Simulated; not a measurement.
# Cl-SiSi-Cl chair bilayer from above and from the side

Cl-SiSi-Cl chair bilayer; a = 3.888 Å in the plane. The picture shows the structure after relaxing cell and atoms with r²SCAN with D4 dispersion.

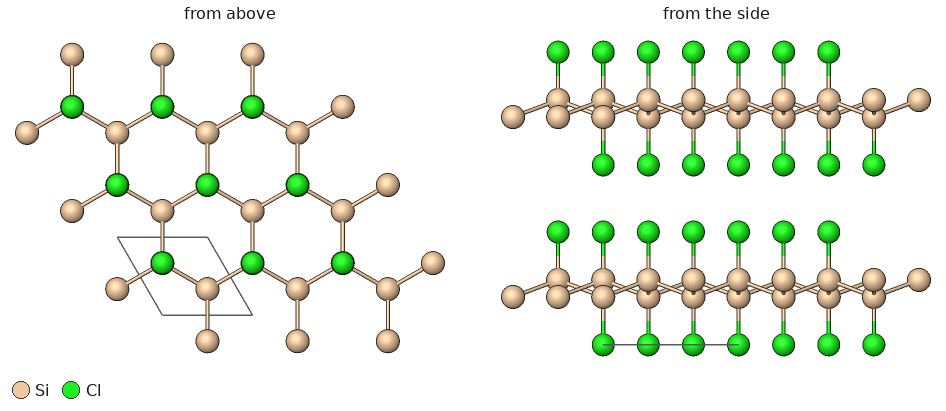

Two layers lie on one another. The gap between them, from the highest nuclei of one to the lowest of the next, measures 2.89 Å, and no bonds cross it. The closest atoms on its two sides are 3.66 Å apart. Each Si has three Si and one Cl neighbours, 2.06–2.36 Å away, at the corners of a distorted tetrahedron.

Run time: 57 s on 8 threads of Arm Neoverse V2, shared host (cell relaxation, r2SCAN-D4, SiCl, 8 atoms, k-mesh 12×12×1, cutoff 500 eV).
